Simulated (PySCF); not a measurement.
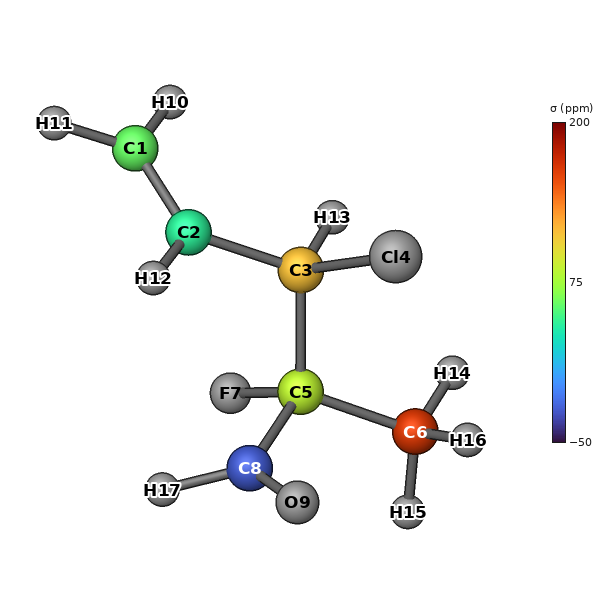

Atoms are coloured by their isotropic NMR shieldings (C only, the others grey). Geometry: an end point of a reaction path computed with GFN2-xTB. Method: GIAO PBE0/pcSseg-1 NMR shielding, non-relativistic, gas phase (PySCF 2.14.0).

Question: Which C atom is the most shielded (lowest chemical shift)?

Answer: C6 (163.4 ppm).

Question: Which C atom is the least shielded (highest chemical shift)?

Answer: C8 (−23.3 ppm).

Question: How wide is the range of C shifts?

Answer: 186.7 ppm.

List the isotropic NMR shieldings of the C atoms.

| atom | σ (ppm) |
| --- | --- |
| C1 | 58.5 |
| C2 | 43.4 |
| C3 | 113.3 |
| C5 | 85.1 |
| C6 | 163.4 |
| C8 | −23.3 |

Cost: the PBE0/pcSseg-1 NMR shielding run behind this (17 atoms in its input) needed 28 s of wall time on one thread (processor not recorded).
